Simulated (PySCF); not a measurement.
## Run report: C4H9CuS, geometry relaxation

C4H9CuS (Cu(THT)H), SMILES [H][Cu]<-[S]1CCCC1, computed with PBE0-D3(BJ)/def2-SVP geometry optimisation, gas phase (PySCF 2.14.0).

It belongs to a series of runs on one base structure; here: anion: Cl to H.

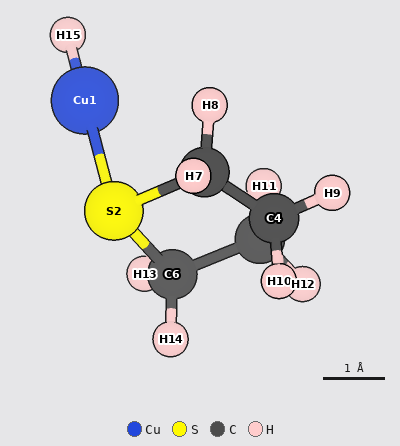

Figure 1. The input geometry (ball-and-stick view, seen at a tilt; atoms are numbered from 1 in the order of the input). Sticks mark near contacts. Bond lengths as drawn: Cu–H 1.47 Å, Cu–S 2.27 Å, C–C 1.42 to 1.62 Å, C–H 1.03 to 1.17 Å and C–S 1.81 to 1.82 Å.

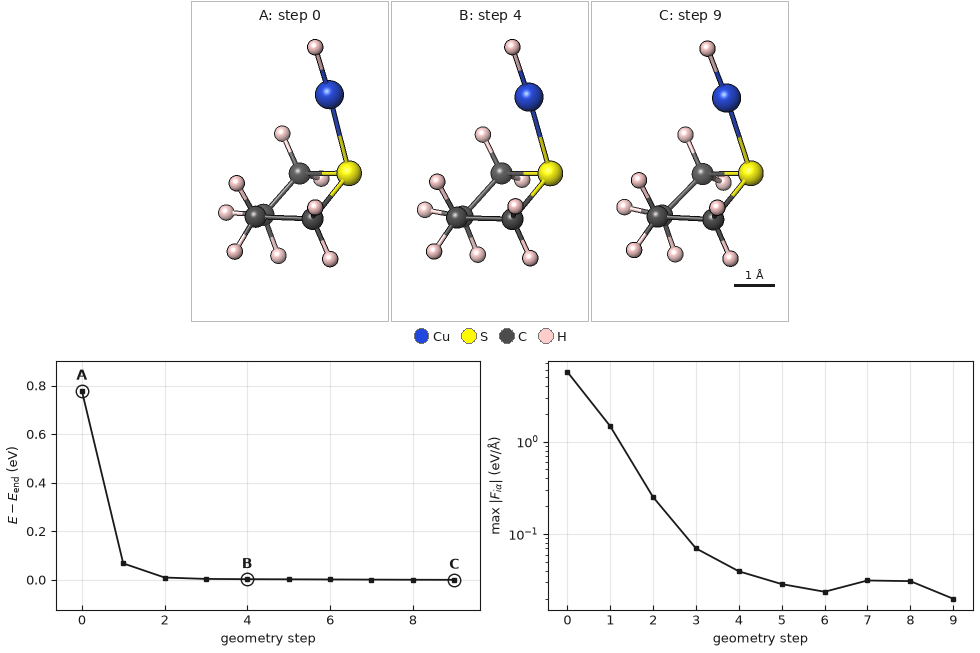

Figure 2. Frames of the relaxation (ball-and-stick view, seen at an oblique angle) above the curves, on which the letters mark them (steps are counted from 0).

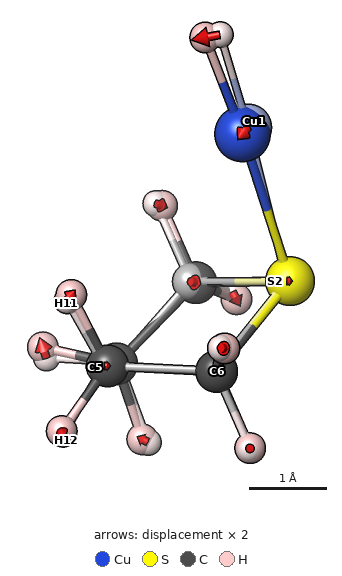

Figure 3. Start (faint) and end (solid) with the displacements as red arrows, magnified 2 times (ball-and-stick view, seen at an oblique angle). The two geometries are laid on each other by the best rigid fit. Over 9 geometry steps the energy falls by 0.779 eV. The largest force component goes from 5.7 to 0.02 eV/Å. The atom that moves furthest after the best rigid fit is H15 (0.20 Å). Largest moves by element: H 0.20 Å, Cu 0.13 Å, C 0.11 Å, S 0.05 Å. Among the contacts that change: C3–C4 1.416 → 1.525 Å, C4–C5 1.624 → 1.524 Å, C3–H7 1.173 → 1.099 Å, C5–H11 1.032 → 1.103 Å. Among the angles that change: C3–C4–H9 119.9° → 110.6°, H7–C3–H8 102.1° → 108.6°, C3–C4–H10 115.5° → 109.7°. (Atoms are counted from 1 in the order of the input.)

The input and output of the run follow.

## Input file
```
{"job": {"xc": "PBE0", "basis": "def2-SVP", "d3": "d3bj", "grid": 1, "maxiter": 40, "shake": 0.03, "kind": "geom"}, "charge": 0, "multiplicity": 1}
Cu     0.552850     1.512590    -2.234520
S      0.454340     1.481860     0.036450
C      1.324010    -0.084400     0.325420
C      0.469110    -1.043180     0.921130
C     -0.958930    -0.788340     0.190150
C     -1.183010     0.742470     0.341260
H      2.231510     0.138090     1.034420
H      1.833320    -0.413740    -0.611010
H      0.693080    -2.062190     0.841300
H      0.245100    -0.880740     2.032910
H     -0.898530    -1.053140    -0.805620
H     -1.760380    -1.318300     0.686970
H     -1.972440     1.155910    -0.394980
H     -1.519010     1.014930     1.380880
H      0.456200     1.522060    -3.700770
```

The first line tells a small driver script what to run in PySCF; the rest is the geometry in Å.

Command:
```bash
OMP_NUM_THREADS=1 python <driver script> task.json out
```

## Log
```
step   0  E = -2195.48920480  max force = 0.110512
step   1  E = -2195.51533475  max force = 0.028577
step   2  E = -2195.51747229  max force = 0.004888
step   3  E = -2195.51768555  max force = 0.001363
step   4  E = -2195.51772486  max force = 0.000770
step   5  E = -2195.51774346  max force = 0.000560
step   6  E = -2195.51776548  max force = 0.000463
step   7  E = -2195.51778719  max force = 0.000612
step   8  E = -2195.51780988  max force = 0.000602
step   9  E = -2195.51782249  max force = 0.000389
optimisation converged
```

## Trajectory as extended XYZ (Å, eV, eV/Å), 7 of the 10 frames kept, from step=0 to step=9
```
15
Properties=species:S:1:pos:R:3:forces:R:3 step=0 energy=-59742.30426
Cu    0.5528    1.5126   -2.2345   -0.2100   0.0513   0.5583
S     0.4543    1.4819    0.0365   -0.1498   0.3931  -0.1257
C     1.3240   -0.0844    0.3254    5.2875   1.7930   0.1429
C     0.4691   -1.0432    0.9211   -5.6828   0.2157   1.6418
C    -0.9589   -0.7883    0.1902    1.2819   1.6491   3.6146
C    -1.1830    0.7425    0.3413   -1.3988  -0.2992  -0.4996
H     2.2315    0.1381    1.0344   -1.4000  -0.1080  -1.1460
H     1.8333   -0.4137   -0.6110   -0.5698   0.0474   0.2445
H     0.6931   -2.0622    0.8413    0.9698  -1.8982  -0.4448
H     0.2451   -0.8807    2.0329    0.5427   0.0918  -1.1733
H    -0.8985   -1.0531   -0.8056    0.1437  -0.7112  -2.7037
H    -1.7604   -1.3183    0.6870   -0.4538  -0.4566   0.1723
H    -1.9724    1.1559   -0.3950    1.2677  -0.5191   0.9540
H    -1.5190    1.0149    1.3809    0.2997  -0.2197  -0.7271
H     0.4562    1.5221   -3.7008    0.0722  -0.0293  -0.5082
15
Properties=species:S:1:pos:R:3:forces:R:3 step=2 energy=-59743.07345
Cu    0.4955    1.5133   -2.2121   -0.0774   0.0177   0.0509
S     0.4558    1.5026    0.0524    0.1244   0.0918  -0.0641
C     1.3872   -0.0593    0.3636    0.1067  -0.0093  -0.2378
C     0.3760   -1.0413    0.9194   -0.1210  -0.2514   0.0974
C    -0.9535   -0.7651    0.2269    0.0974  -0.0114  -0.0700
C    -1.1800    0.7315    0.3499   -0.0533  -0.0385   0.0216
H     2.2232    0.1538    1.0374    0.0360   0.0534   0.1682
H     1.8104   -0.4042   -0.5905   -0.0458   0.0220  -0.0308
H     0.7107   -2.0847    0.7850    0.0036   0.1159  -0.0355
H     0.2553   -0.8819    2.0016    0.0170   0.0155   0.0880
H    -0.8856   -1.0394   -0.8425   -0.0626  -0.0037   0.1170
H    -1.7769   -1.3307    0.6892   -0.0360  -0.0121  -0.0804
H    -1.8937    1.1374   -0.3769   -0.0268   0.0118  -0.0585
H    -1.5109    1.0134    1.3597    0.0072   0.0121   0.0447
H     0.4538    1.4785   -3.7192    0.0308  -0.0139  -0.0107
15
Properties=species:S:1:pos:R:3:forces:R:3 step=3 energy=-59743.07925
Cu    0.4819    1.5142   -2.2088   -0.0417   0.0085   0.0122
S     0.4600    1.5070    0.0526    0.0572   0.0035  -0.0193
C     1.3908   -0.0588    0.3629    0.0242   0.0025  -0.0379
C     0.3740   -1.0454    0.9206    0.0528  -0.0589   0.0701
C    -0.9518   -0.7646    0.2269    0.0060   0.0137  -0.0397
C    -1.1788    0.7327    0.3515   -0.0398   0.0024   0.0036
H     2.2211    0.1562    1.0506   -0.0424   0.0015   0.0029
H     1.8079   -0.3996   -0.5952    0.0082   0.0102   0.0114
H     0.7179   -2.0823    0.7758   -0.0192   0.0369  -0.0210
H     0.2625   -0.8899    2.0072   -0.0056  -0.0026  -0.0187
H    -0.8880   -1.0370   -0.8414   -0.0069  -0.0016   0.0508
H    -1.7824   -1.3313    0.6753   -0.0140   0.0034  -0.0218
H    -1.8904    1.1394   -0.3795   -0.0024  -0.0108   0.0021
H    -1.5084    1.0158    1.3628    0.0080  -0.0004  -0.0027
H     0.4507    1.4673   -3.7175    0.0156  -0.0081   0.0079
15
Properties=species:S:1:pos:R:3:forces:R:3 step=4 energy=-59743.08033
Cu    0.4717    1.5124   -2.2058   -0.0192   0.0022   0.0004
S     0.4619    1.5089    0.0536    0.0212  -0.0083  -0.0053
C     1.3929   -0.0573    0.3631   -0.0396  -0.0018   0.0010
C     0.3760   -1.0473    0.9193    0.0268   0.0170  -0.0004
C    -0.9499   -0.7626    0.2256   -0.0128   0.0057   0.0034
C    -1.1783    0.7342    0.3536   -0.0003  -0.0004  -0.0045
H     2.2167    0.1583    1.0566    0.0022   0.0056   0.0053
H     1.8132   -0.3946   -0.5943    0.0171  -0.0003   0.0088
H     0.7199   -2.0817    0.7666   -0.0105  -0.0040  -0.0122
H     0.2643   -0.8963    2.0061    0.0015  -0.0038  -0.0065
H    -0.8863   -1.0328   -0.8417    0.0074  -0.0010  -0.0018
H    -1.7839   -1.3297    0.6673   -0.0017  -0.0006   0.0025
H    -1.8904    1.1403   -0.3773   -0.0019  -0.0039   0.0064
H    -1.5065    1.0162    1.3655    0.0039  -0.0024  -0.0021
H     0.4459    1.4559   -3.7142    0.0060  -0.0042   0.0050
15
Properties=species:S:1:pos:R:3:forces:R:3 step=6 energy=-59743.08143
Cu    0.4500    1.5016   -2.2014    0.0130  -0.0091  -0.0081
S     0.4625    1.5137    0.0560   -0.0238   0.0042   0.0013
C     1.3959   -0.0493    0.3684   -0.0003   0.0012   0.0143
C     0.3800   -1.0492    0.9086   -0.0216   0.0231  -0.0199
C    -0.9471   -0.7576    0.2189   -0.0069  -0.0065   0.0129
C    -1.1768    0.7371    0.3608    0.0185   0.0015  -0.0032
H     2.2088    0.1683    1.0743    0.0019  -0.0002  -0.0001
H     1.8332   -0.3784   -0.5840    0.0068  -0.0002  -0.0004
H     0.7228   -2.0806    0.7372    0.0062  -0.0121   0.0030
H     0.2672   -0.9148    1.9969    0.0049  -0.0102   0.0054
H    -0.8829   -1.0172   -0.8505    0.0041  -0.0003  -0.0176
H    -1.7810   -1.3303    0.6539    0.0059   0.0017   0.0085
H    -1.8937    1.1465   -0.3634   -0.0005   0.0087   0.0045
H    -1.4990    1.0118    1.3765   -0.0010  -0.0047   0.0036
H     0.4274    1.4221   -3.7082   -0.0074   0.0030  -0.0042
15
Properties=species:S:1:pos:R:3:forces:R:3 step=8 energy=-59743.08264
Cu    0.4237    1.4774   -2.2006    0.0208  -0.0127  -0.0067
S     0.4577    1.5228    0.0580   -0.0252   0.0137   0.0006
C     1.4003   -0.0327    0.3792    0.0310   0.0023  -0.0070
C     0.3864   -1.0512    0.8879   -0.0216  -0.0156   0.0039
C    -0.9430   -0.7512    0.2063    0.0092  -0.0037  -0.0082
C    -1.1746    0.7401    0.3753    0.0065   0.0026   0.0033
H     2.1952    0.1870    1.1048   -0.0047  -0.0004   0.0052
H     1.8657   -0.3462   -0.5654   -0.0070   0.0025  -0.0033
H     0.7342   -2.0767    0.6903    0.0048   0.0050   0.0018
H     0.2716   -0.9488    1.9795    0.0009  -0.0019   0.0028
H    -0.8807   -0.9905   -0.8688   -0.0040  -0.0015   0.0066
H    -1.7726   -1.3344    0.6355   -0.0012   0.0019  -0.0011
H    -1.9018    1.1607   -0.3320   -0.0015   0.0044   0.0007
H    -1.4841    0.9974    1.3996    0.0018  -0.0033   0.0035
H     0.3892    1.3701   -3.7056   -0.0098   0.0066  -0.0021
15
Properties=species:S:1:pos:R:3:forces:R:3 step=9 energy=-59743.08298
Cu    0.4163    1.4671   -2.2019    0.0110  -0.0077  -0.0018
S     0.4542    1.5266    0.0578   -0.0108   0.0078  -0.0012
C     1.4020   -0.0256    0.3827    0.0200   0.0015  -0.0087
C     0.3893   -1.0519    0.8800   -0.0060  -0.0187   0.0102
C    -0.9412   -0.7497    0.2018    0.0066   0.0017  -0.0084
C    -1.1740    0.7402    0.3815   -0.0017   0.0014   0.0019
H     2.1896    0.1951    1.1160   -0.0038   0.0005   0.0034
H     1.8768   -0.3325   -0.5592   -0.0054   0.0015  -0.0013
H     0.7407   -2.0744    0.6730    0.0011   0.0072  -0.0016
H     0.2740   -0.9615    1.9726    0.0000   0.0025  -0.0001
H    -0.8808   -0.9818   -0.8751   -0.0035  -0.0013   0.0091
H    -1.7689   -1.3366    0.6295   -0.0030   0.0004  -0.0037
H    -1.9061    1.1653   -0.3181   -0.0018  -0.0003   0.0001
H    -1.4773    0.9899    1.4097    0.0025  -0.0013   0.0015
H     0.3724    1.3536   -3.7063   -0.0052   0.0047   0.0006
```

## Summary

```json
{"quantity": "outcome", "value": "converged"}
{"quantity": "total energy", "value": "−2195.517822 hartree"}
{"quantity": "dipole moment", "value": "6.33 D"}
{"quantity": "point group", "value": "C1"}
{"quantity": "hardware", "value": "1 CPU thread, shared host"}
{"quantity": "wall time", "value": "2.1 min"}
{"quantity": "peak memory", "value": "0.6 GiB"}
```

Hardware: one thread of Arm Neoverse V1. The machine was shared with other jobs.
